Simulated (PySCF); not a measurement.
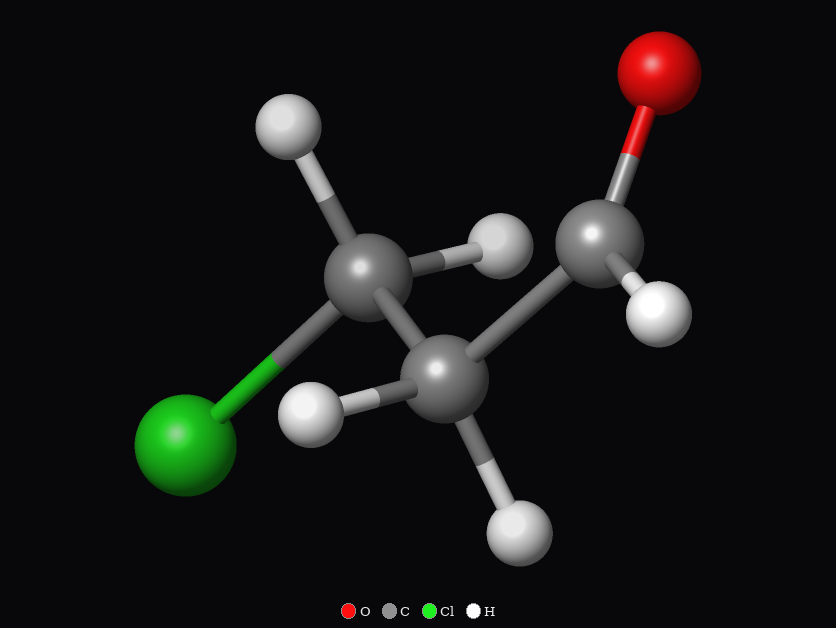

The geometry was computed by an optimisation with PBE0-D3(BJ)/def2-SVP. No frequency run is at hand to confirm it as a minimum. Properties computed with PBE0-D3(BJ)/def2-SVP, gas phase (PySCF 2.14.0).

Computed properties:

The species is C3H5ClO (`O=CCCCl`).
- rotational constants: 16.560, 1.635, 1.516 GHz

Timing: the PBE0-D3(BJ)/def2-SVP geometry optimisation behind this (10 atoms in its input) took 20 s of wall time on one thread (processor not recorded).
